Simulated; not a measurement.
# Rb on Ag(111): the work function

The potential energy of an electron, averaged over planes parallel to the surface, for a clean slab of Ag(111) and one with Rb on its upper face (PBE). Zero is each slab's Fermi level.

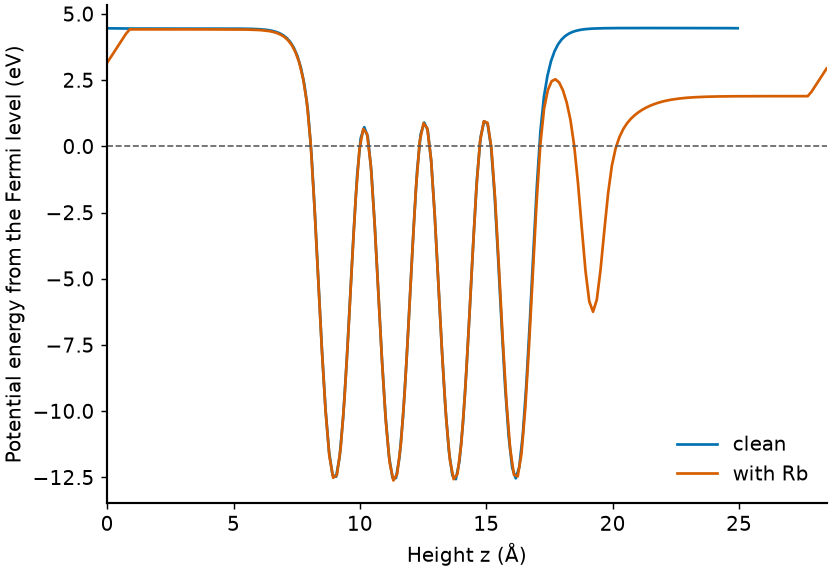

There is one Rb atom to 29.0 Å² of surface. Rb lowers the work function of the covered face from 4.47 to 1.90 eV; the bare lower face of the same slab stays at 4.42 eV. A drop means that the layer carries a dipole with its positive end outwards, of 0.41 e Å for each adsorbate. The slopes at the cell's edges are the counter-step of the dipole correction.

Values given without a source come from calculations.

Wall times of the underlying runs (PBE, cutoff 420 eV), all on 4 threads of Arm Neoverse N1, shared host:

| run | formula | atoms | k-mesh | wall time |
| --- | --- | --- | --- | --- |
| relaxation of atoms | Ag | 4 | 12×12×1 | 19 s |
| relaxation of atoms and DOS | RbAg16 | 17 | 6×6×1 | 5.5 min |
